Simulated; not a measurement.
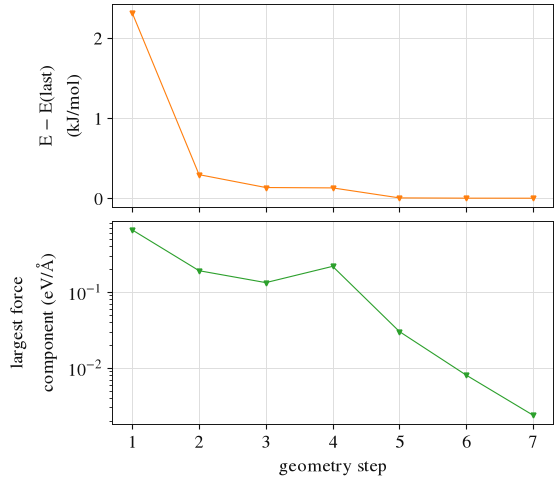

History of a geometry optimisation.

- system: C2H2B, multiplicity 2
- method: unnamed code, UKS PBE0-D4/def2-TZVP

> How did it end, and what did it gain?

The optimisation met its thresholds at geometry 7, counting the start as the first. The energy fell by about 2.3 kJ/mol from the first step to the last. The largest force on an atom goes from about 0.66 eV/Å at the start to 2.4 × 10⁻³ eV/Å at the end.

The PBE0-D4/def2-TZVP run behind this (5 atoms in its input) took 10 s (wall time) on 2 threads of Intel Xeon 6975P-C. The host was shared, so the time is rough. The program was a development build.
